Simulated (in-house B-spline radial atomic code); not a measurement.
# Po¹⁹⁺: excited configurations in jj coupling

Aim: the energies of several excited configurations of Po¹⁹⁺ above a reference configuration, each from its own self-consistent run.

The numbers are computed with in-house B-spline radial atomic code version 1 (Dirac-Hartree-Fock, average of configuration, Fermi nucleus, basis-set limit), except any that are marked as measured or tabulated.

## 1. The system

| Item | Value |
| --- | --- |
| element | polonium (Z = 84) |
| charge | +19 |
| electrons | 65 |
| configuration | 1s2 2s2 2p6 3s2 3p6 3d10 4s2 4p6 4d10 4f14 5s2 5p-2 5p+1 |
| Hamiltonian | Dirac-Coulomb |
| nucleus | Fermi, rms radius 5.563 fm |

In configurations, a minus sign after the shell means j = l − 1/2 and a plus sign j = l + 1/2; the count of electrons follows.

Settings, as recorded:

```ini
Z = 84
electrons = 65.0
configuration = 1s2 2s2 2p6 3s2 3p6 3d10 4s2 4p6 4d10 4f14 5s2 5p-2 5p+1
hamiltonian = dirac
method = hf
spin_polarised = False
nucleus = fermi
rms_radius = 5.5628
mass_number = 209
atomic_mass = 208.982430361
speed_of_light = 137.035999084
```

This reference run was done before. Its total energy is -22101.666984 hartree, and its levels are (the highest eight at most):

| orbital | occupation | energy (eV) | <r> (bohr) |
| --- | --- | --- | --- |
| 4p3/2 | 4 | -1157.70 | 0.4021 |
| 4d3/2 | 4 | -935.67 | 0.4035 |
| 4d5/2 | 6 | -908.30 | 0.4136 |
| 4f5/2 | 6 | -618.31 | 0.4123 |
| 4f7/2 | 8 | -611.69 | 0.4172 |
| 5s1/2 | 2 | -570.68 | 0.7584 |
| 5p1/2 | 2 | -518.07 | 0.7860 |
| 5p3/2 | 1 | -483.52 | 0.8407 |

## 2. Configuration 1s2 2s2 2p6 3s2 3p6 3d10 4s2 4p6 4d10 4f-6 4f+7 5s2 5p+3 8d+1

Settings, as recorded:

```ini
Z = 84
electrons = 65.0
configuration = 1s2 2s2 2p6 3s2 3p6 3d10 4s2 4p6 4d10 4f-6 4f+7 5s2 5p+3 8d+1
hamiltonian = dirac
method = hf
spin_polarised = False
nucleus = fermi
rms_radius = 5.5628
mass_number = 209
atomic_mass = 208.982430361
speed_of_light = 137.035999084
```

## 3. 1s2 2s2 2p6 3s2 3p6 3d10 4s2 4p6 4d10 4f-6 4f+7 5s2 5p-1 5p+2 9p-1

Settings: those of step 2 with these lines changed.

```diff
@@ -2,3 +2,3 @@
 electrons = 65.0
-configuration = 1s2 2s2 2p6 3s2 3p6 3d10 4s2 4p6 4d10 4f-6 4f+7 5s2 5p+3 8d+1
+configuration = 1s2 2s2 2p6 3s2 3p6 3d10 4s2 4p6 4d10 4f-6 4f+7 5s2 5p-1 5p+2 9p-1
 hamiltonian = dirac
```

## 4. Configuration 1s2 2s2 2p6 3s2 3p6 3d10 4s2 4p6 4d-4 4d+5 4f14 5s2 5p-1 5p+2 8d-1

Settings, as recorded:

```ini
Z = 84
electrons = 65.0
configuration = 1s2 2s2 2p6 3s2 3p6 3d10 4s2 4p6 4d-4 4d+5 4f14 5s2 5p-1 5p+2 8d-1
hamiltonian = dirac
method = hf
spin_polarised = False
nucleus = fermi
rms_radius = 5.5628
mass_number = 209
atomic_mass = 208.982430361
speed_of_light = 137.035999084
```

## 5. Configuration 1s2 2s2 2p6 3s2 3p6 3d10 4s2 4p6 4d10 4f14 5s2 5p-1 5p+1 6p+1

Settings, as recorded:

```ini
Z = 84
electrons = 65.0
configuration = 1s2 2s2 2p6 3s2 3p6 3d10 4s2 4p6 4d10 4f14 5s2 5p-1 5p+1 6p+1
hamiltonian = dirac
method = hf
spin_polarised = False
nucleus = fermi
rms_radius = 5.5628
mass_number = 209
atomic_mass = 208.982430361
speed_of_light = 137.035999084
```

## 6. Run with 1s2 2s2 2p6 3s2 3p6 3d10 4s2 4p6 4d10 4f14 5s2 5p-1 5p+1 5f-1

Settings: those of step 5 with these lines changed.

```diff
@@ -2,3 +2,3 @@
 electrons = 65.0
-configuration = 1s2 2s2 2p6 3s2 3p6 3d10 4s2 4p6 4d10 4f14 5s2 5p-1 5p+1 6p+1
+configuration = 1s2 2s2 2p6 3s2 3p6 3d10 4s2 4p6 4d10 4f14 5s2 5p-1 5p+1 5f-1
 hamiltonian = dirac
```

## 7. 1s2 2s2 2p6 3s2 3p6 3d10 4s2 4p6 4d10 4f14 5s2 5p+3

Settings: those of step 6 with these lines changed.

```diff
@@ -2,3 +2,3 @@
 electrons = 65.0
-configuration = 1s2 2s2 2p6 3s2 3p6 3d10 4s2 4p6 4d10 4f14 5s2 5p-1 5p+1 5f-1
+configuration = 1s2 2s2 2p6 3s2 3p6 3d10 4s2 4p6 4d10 4f14 5s2 5p+3
 hamiltonian = dirac
```

**Question.** How far above the reference does each configuration lie (order and size, in eV)?

**Answer**, as computed:

| net move | configuration | energy above the reference (eV) | with Breit, QED, recoil (eV) | largest <r> (bohr) |
| --- | --- | --- | --- | --- |
| 2×5p1/2 → 2×5p3/2 | 1s2 2s2 2p6 3s2 3p6 3d10 4s2 4p6 4d10 4f14 5s2 5p+3 | 70.480 | 69.741 | 0.840 |
| 5p1/2 → 5f5/2 | 1s2 2s2 2p6 3s2 3p6 3d10 4s2 4p6 4d10 4f14 5s2 5p-1 5p+1 5f-1 | 214.25 | 213.44 | 1.06 |
| 5p1/2 → 6p3/2 | 1s2 2s2 2p6 3s2 3p6 3d10 4s2 4p6 4d10 4f14 5s2 5p-1 5p+1 6p+1 | 240.56 | 239.95 | 1.20 |
| 4f7/2, 5p1/2 → 5p3/2, 9p1/2 | 1s2 2s2 2p6 3s2 3p6 3d10 4s2 4p6 4d10 4f-6 4f+7 5s2 5p-1 5p+2 9p-1 | 541.42 | 541.32 | 4.01 |
| 4f7/2, 2×5p1/2 → 2×5p3/2, 8d5/2 | 1s2 2s2 2p6 3s2 3p6 3d10 4s2 4p6 4d10 4f-6 4f+7 5s2 5p+3 8d+1 | 562.29 | 561.76 | 3.33 |
| 4d5/2, 5p1/2 → 5p3/2, 8d3/2 | 1s2 2s2 2p6 3s2 3p6 3d10 4s2 4p6 4d-4 4d+5 4f14 5s2 5p-1 5p+2 8d-1 | 820.21 | 819.35 | 3.31 |

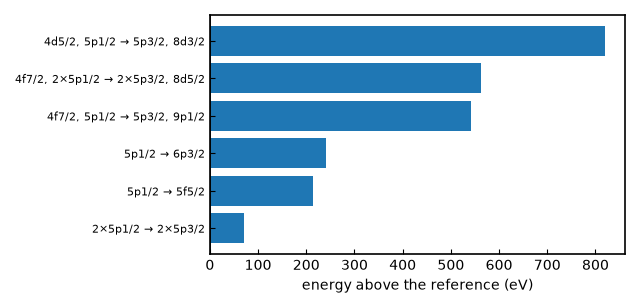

The configurations in order of energy, labelled by the net move of electrons.

What this shows: The energies run from 70.480 eV (2×5p1/2 → 2×5p3/2) to 820.21 eV (4d5/2, 5p1/2 → 5p3/2, 8d3/2). Koopmans' estimate of the ionisation threshold is 483.52 eV; 3 configurations exceed it by over 2 % and could autoionise. Two partly filled shells share a symmetry and can mix in the average, which may lower the energy, for: 5p1/2 → 6p3/2; 4f7/2, 5p1/2 → 5p3/2, 9p1/2. These are averages over configurations, without correlation, not spectroscopic levels.

Time and hardware: 7 timed runs behind this needed 0.92 to 1.6 s of wall time each (median 1.3 s), on one thread (processor not recorded).
